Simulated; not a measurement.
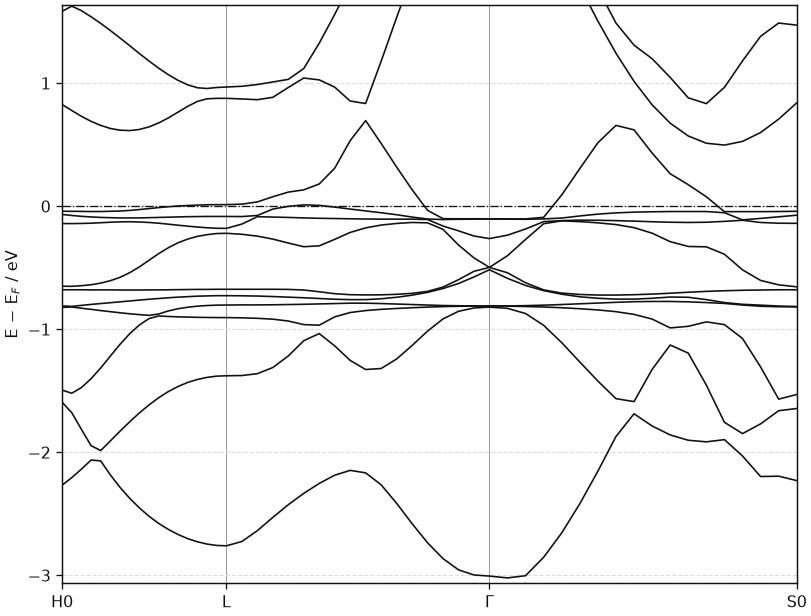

Simulated data, not a measurement (program: the program).

Band structure. Energies are counted from the Fermi level.

Input of the run:

```
crystal:
  lattice:
    - [3.600413, 0.0, 0.0]
    - [-1.800206, 3.118052, 0.0]
    - [-1.800206, 1.039351, 6.748604]
  atoms:
    - { symbol: Al, position: [0.223, 0.777, 0.669] }
    - { symbol: Al, position: [0.777, 0.223, 0.331] }
    - { symbol: Er, position: [0.5, 0.5, 0.5] }
    - { symbol: Rb, position: [0.0, 0.0, 0.0] }
kpoints:
  mp_grid: { grid: [6, 6, 3], shift: [0.0, 0.0, 0.5] }
  band_path:
    path:
      - [0.68247932, -0.36495863, -0.18247932]
      - [0.5, 0.0, 0.0]
      - [0.0, 0.0, 0.0]
      - [0.68247932, -0.34123966, -0.34123966]
    npoints: 17
magnetization:
  spin_polarized: false
scf:
  occupations: { method: fermi_dirac }
  lower_state_search: "off"
  max_iter: 200
hamiltonian:
  pseudopotentials: { kind: paw }
  xc: r2scan
basis:
  ecutwfc: 500
  fft_grid_basis: typed
output:
  forces: true
  stress: true
  eigenvalues: true
  bader: true
  populations: true
  elf: true
  write_potential: true
  volumetric_format: npy
  dos:
    e_range: [-12, 8]
    de: 0.05
    projected: { site_lists: { Al: [Al], Er: [Er], Rb: [Rb] } }
checkpoint:
  read: saved_state
```

Question: Does this material conduct, going by its bands?

Answer: A metal: bands cross the Fermi level along this path.

Question: Are there flat bands near the Fermi level?

Answer: 5 bands within 1.5 eV of the Fermi level are narrower than 0.3 eV along the path; they lie between −0.9 and 0.0 eV and signal localised states.

The open f shell carries no moment in this run, so this isn't likely the ground state. The structure was built from a prototype or by substitution, so it need not be a known phase. The atoms aren't at rest in this cell (largest force 1.6 eV/Å), so the relaxed material can differ. The cell is at 45 GPa in this functional. Spin-orbit coupling is left out, which matters for Er.

Cost: the run behind this (4 atoms in its input) needed 1.7 min (wall time) on one thread (processor not recorded). The program was a development build.
